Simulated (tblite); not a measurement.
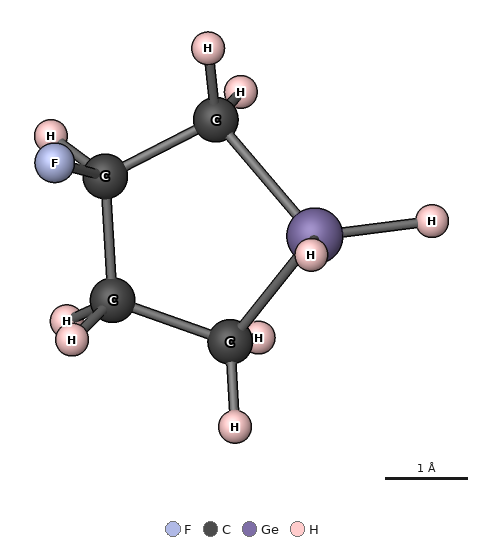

*The structure as given in the input (ball-and-stick view, seen at a tilt). Sticks mark near contacts.*

## Run report: C4H9FGe, saddle-point search

The run: saddle-point search of C4H9FGe. Method and program: GFN2-xTB saddle search (eigenvector following) and harmonic vibrations, gas phase (tblite 0.8.0).

What the program printed:
```
step      E/eV     max force
  0    -538.68236   0.0279
  1    -538.67483   0.0913
  2    -538.67973   0.0318
  3    -538.67697   0.0334
  4    -538.67442   0.0422
  5    -538.67214   0.0310
  6    -538.67012   0.0282
  7    -538.66844   0.0906
  8    -538.66936   0.0108
  9    -538.66876   0.0287
 10    -538.66906   0.0058
 11    -538.66880   0.0049
 12    -538.66874   0.0073
 13    -538.66874   0.0000
lowest wavenumbers (cm-1): -71.2 142.4 287.2 390.6 411.5 442.7
```

Trajectory as extended XYZ (Å, eV, eV/Å), 7 of the 12 frames kept, from step=0 to step=13:
```
15
Properties=species:S:1:pos:R:3:forces:R:3 step=0 energy=-538.68236
F     1.0435   -1.0353   -1.6969    0.0090   0.0240  -0.0110
C     0.2747   -1.1473   -0.5438    0.0040   0.0030  -0.0060
C    -1.0184   -0.3388   -0.7764   -0.0050  -0.0040   0.0050
C    -1.1692    0.8431    0.1852    0.0040   0.0020  -0.0010
Ge    0.6880    1.2890    0.6892    0.0030   0.0000  -0.0030
C     1.1272   -0.6322    0.6095   -0.0040  -0.0030   0.0050
H     0.0642   -2.2194   -0.4471    0.0130  -0.0070  -0.0170
H    -0.9571    0.0375   -1.7992   -0.0150  -0.0070   0.0000
H    -1.8874   -0.9959   -0.7214   -0.0020  -0.0060   0.0140
H    -1.7508    1.6389   -0.2739    0.0040  -0.0010  -0.0020
H    -1.7039    0.5283    1.0841    0.0090   0.0090   0.0040
H     0.8644    1.9112    2.0465    0.0010   0.0060  -0.0050
H     1.4283    2.1262   -0.3104    0.0000  -0.0010  -0.0050
H     2.1669   -0.8856    0.4172    0.0010  -0.0100   0.0180
H     0.8297   -1.1196    1.5375   -0.0220  -0.0060   0.0030
15
Properties=species:S:1:pos:R:3:forces:R:3 step=2 energy=-538.67973
F     1.0419   -1.0638   -1.6943    0.0150   0.0230  -0.0160
C     0.2717   -1.1508   -0.5408    0.0040   0.0070   0.0040
C    -1.0117   -0.3301   -0.7842    0.0020  -0.0020   0.0150
C    -1.1706    0.8355    0.1943    0.0080   0.0050   0.0000
Ge    0.6870    1.2919    0.6851    0.0030  -0.0010  -0.0010
C     1.1267   -0.6298    0.6088   -0.0020  -0.0010   0.0060
H     0.0498   -2.2190   -0.4293    0.0090  -0.0120  -0.0130
H    -0.9280    0.0649   -1.7979   -0.0110   0.0000  -0.0180
H    -1.8860   -0.9809   -0.7581   -0.0180  -0.0190   0.0140
H    -1.7667    1.6290   -0.2492   -0.0010   0.0070  -0.0070
H    -1.6917    0.5016    1.0941   -0.0010   0.0050   0.0090
H     0.8725    1.9212    2.0379    0.0010   0.0030  -0.0030
H     1.4125    2.1291   -0.3253    0.0050  -0.0040  -0.0040
H     2.1661   -0.8870    0.4198   -0.0020  -0.0070   0.0110
H     0.8265   -1.1118    1.5392   -0.0130  -0.0030   0.0020
15
Properties=species:S:1:pos:R:3:forces:R:3 step=4 energy=-538.67442
F     1.0304   -1.1315   -1.6919   -0.0200   0.0170   0.0330
C     0.2635   -1.1598   -0.5317    0.0050  -0.0110  -0.0160
C    -1.0020   -0.3167   -0.7968    0.0010  -0.0120  -0.0070
C    -1.1749    0.8273    0.2037    0.0060  -0.0030  -0.0040
Ge    0.6813    1.2964    0.6863    0.0020  -0.0030  -0.0030
C     1.1329   -0.6223    0.6016   -0.0040  -0.0080  -0.0050
H     0.0178   -2.2196   -0.3829    0.0150   0.0290  -0.0180
H    -0.8803    0.1035   -1.7977   -0.0090  -0.0120   0.0110
H    -1.8863   -0.9561   -0.8153    0.0110   0.0000   0.0100
H    -1.7845    1.6194   -0.2237   -0.0020   0.0070  -0.0070
H    -1.6860    0.4698    1.1000   -0.0020   0.0030   0.0050
H     0.8749    1.9236    2.0386    0.0010   0.0020   0.0000
H     1.3911    2.1419   -0.3288    0.0050  -0.0040  -0.0030
H     2.1714   -0.8733    0.3996   -0.0030  -0.0040   0.0070
H     0.8508   -1.1025    1.5389   -0.0070  -0.0010  -0.0030
15
Properties=species:S:1:pos:R:3:forces:R:3 step=7 energy=-538.66844
F     0.9812   -1.2963   -1.6783   -0.0480   0.0110   0.0760
C     0.2402   -1.1812   -0.5062    0.0090  -0.0300  -0.0270
C    -0.9823   -0.2932   -0.8204    0.0030  -0.0160  -0.0280
C    -1.1850    0.8171    0.2098   -0.0020  -0.0080  -0.0050
Ge    0.6647    1.3026    0.7009    0.0020  -0.0040  -0.0020
C     1.1564   -0.6047    0.5749    0.0040  -0.0270  -0.0050
H    -0.0608   -2.2102   -0.2642    0.0200   0.0630  -0.0210
H    -0.7838    0.1624   -1.7946   -0.0080  -0.0200   0.0350
H    -1.8806   -0.9065   -0.9212    0.0360   0.0180   0.0040
H    -1.8041    1.6102   -0.2027    0.0010  -0.0010   0.0000
H    -1.6957    0.4272    1.0929    0.0030   0.0020  -0.0050
H     0.8587    1.9039    2.0649    0.0000   0.0000  -0.0010
H     1.3532    2.1844   -0.2996   -0.0010  -0.0030   0.0020
H     2.1903   -0.8227    0.3154   -0.0240   0.0040   0.0050
H     0.9476   -1.0930    1.5284    0.0060   0.0110  -0.0280
15
Properties=species:S:1:pos:R:3:forces:R:3 step=8 energy=-538.66936
F     0.9938   -1.2511   -1.6818   -0.0040   0.0060   0.0080
C     0.2465   -1.1753   -0.5131    0.0020  -0.0020  -0.0040
C    -0.9880   -0.3002   -0.8136    0.0000  -0.0020  -0.0020
C    -1.1822    0.8204    0.2073    0.0000   0.0000  -0.0010
Ge    0.6691    1.3007    0.6975    0.0010  -0.0010  -0.0010
C     1.1504   -0.6095    0.5818    0.0000  -0.0040   0.0000
H    -0.0391   -2.2124   -0.2964    0.0050   0.0070  -0.0060
H    -0.8113    0.1446   -1.7956   -0.0040  -0.0040   0.0030
H    -1.8821   -0.9209   -0.8905    0.0030   0.0000   0.0040
H    -1.7976    1.6136   -0.2105    0.0010   0.0000  -0.0010
H    -1.6942    0.4407    1.0940    0.0010   0.0020   0.0000
H     0.8619    1.9081    2.0589    0.0000   0.0000  -0.0010
H     1.3646    2.1733   -0.3057    0.0010  -0.0020   0.0000
H     2.1854   -0.8356    0.3369   -0.0040  -0.0010   0.0030
H     0.9228   -1.0963    1.5307   -0.0020   0.0010  -0.0030
15
Properties=species:S:1:pos:R:3:forces:R:3 step=10 energy=-538.66906
F     0.9878   -1.2674   -1.6796    0.0030   0.0030  -0.0040
C     0.2440   -1.1773   -0.5103    0.0010   0.0020   0.0010
C    -0.9861   -0.2982   -0.8157    0.0000   0.0000   0.0020
C    -1.1831    0.8198    0.2072    0.0000   0.0010   0.0000
Ge    0.6674    1.3010    0.6995    0.0000   0.0000   0.0000
C     1.1530   -0.6078    0.5787    0.0000   0.0000   0.0010
H    -0.0469   -2.2105   -0.2842    0.0010  -0.0030  -0.0020
H    -0.8026    0.1488   -1.7952   -0.0020   0.0000  -0.0020
H    -1.8811   -0.9165   -0.8995   -0.0020  -0.0020   0.0020
H    -1.7985    1.6133   -0.2102    0.0000   0.0000   0.0000
H    -1.6961    0.4380    1.0923    0.0000   0.0010   0.0010
H     0.8593    1.9050    2.0626    0.0000   0.0000  -0.0010
H     1.3614    2.1777   -0.3011    0.0010  -0.0010  -0.0010
H     2.1872   -0.8297    0.3267    0.0000  -0.0010   0.0020
H     0.9343   -1.0960    1.5288   -0.0020   0.0000   0.0010
15
Properties=species:S:1:pos:R:3:forces:R:3 step=13 energy=-538.66874
F     0.9739   -1.3089   -1.6741    0.0000   0.0000   0.0000
C     0.2379   -1.1823   -0.5034    0.0000   0.0000   0.0000
C    -0.9808   -0.2924   -0.8216    0.0000   0.0000   0.0000
C    -1.1857    0.8173    0.2082    0.0000   0.0000   0.0000
Ge    0.6630    1.3020    0.7037    0.0000   0.0000   0.0000
C     1.1590   -0.6036    0.5716    0.0000   0.0000   0.0000
H    -0.0671   -2.2061   -0.2538    0.0000   0.0000   0.0000
H    -0.7781    0.1625   -1.7939    0.0000   0.0000   0.0000
H    -1.8783   -0.9042   -0.9258    0.0000   0.0000   0.0000
H    -1.8030    1.6111   -0.2058    0.0000   0.0000   0.0000
H    -1.6992    0.4276    1.0895    0.0000   0.0000   0.0000
H     0.8548    1.8994    2.0697    0.0000   0.0000   0.0000
H     1.3519    2.1878   -0.2928    0.0000   0.0000   0.0000
H     2.1912   -0.8160    0.3038    0.0000   0.0000   0.0000
H     0.9605   -1.0943    1.5249    0.0000   0.0000   0.0000
```

This output came from the following input.

Input file:
```
{"job": {"xc": "GFN2-xTB", "basis": "xTB", "kind": "saddle"}, "charge": 0, "multiplicity": 1}
F      1.043455    -1.035320    -1.696917
C      0.274673    -1.147296    -0.543839
C     -1.018448    -0.338799    -0.776384
C     -1.169171     0.843077     0.185187
Ge     0.688021     1.288984     0.689187
C      1.127208    -0.632201     0.609488
H      0.064206    -2.219444    -0.447130
H     -0.957140     0.037528    -1.799175
H     -1.887357    -0.995915    -0.721412
H     -1.750787     1.638919    -0.273899
H     -1.703932     0.528336     1.084136
H      0.864439     1.911200     2.046507
H      1.428260     2.126169    -0.310447
H      2.166909    -0.885603     0.417175
H      0.829662    -1.119635     1.537523
```

The first line tells a small driver script what to run in tblite; the rest is the geometry in Å.

Run as:
```bash
OMP_NUM_THREADS=1 python <driver script> task.json out
```

Summary:

| quantity | value |
| --- | --- |
| outcome | converged |
| total energy | −538.6687 eV |
| point group | C1 |
| hardware | 1 CPU thread, shared host |
| wall time | 5.3 s |
| peak memory | 0.19 GiB |

Hardware used: one thread of Intel Xeon Platinum 8259CL. The machine was shared with other jobs.
